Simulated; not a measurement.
# Glassy 67P₂O₅-33MgO (mol %): density of states

Glassy 67P₂O₅-33MgO (mol %). The cell has 80 atoms. It was melted and quenched with a classical force field, then relaxed with the functional used here. Calculated with the PBE functional (a plane-wave cutoff of 420 eV and the Γ point alone). The curves show what each element contributes.

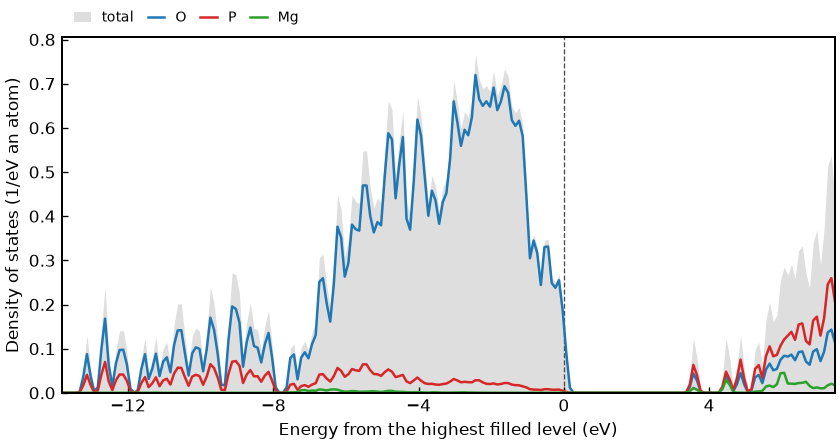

The gap between the highest filled and the lowest empty level is 3.6 eV. Only the Γ point was run; other k-points may narrow this a little. The uppermost 1.5 eV of filled states are almost all O p. The coloured curves come from projections on atomic orbitals, which miss part of the empty states. The lone peak at 3.6 eV is a single level: the Γ point catches only the bottom of that band, and more k-points would fill the empty stretch above it. Gaps from PBE are as a rule too small. This cell is one sample of the disorder; single levels at the edges of the gap, and with them its width, differ from sample to sample.

The run (SCF and DOS, PBE, MgP4O11, 80 atoms, k-mesh 1×1×1, cutoff 420 eV) took 16 s on 4 threads of Arm Neoverse V2, shared host.
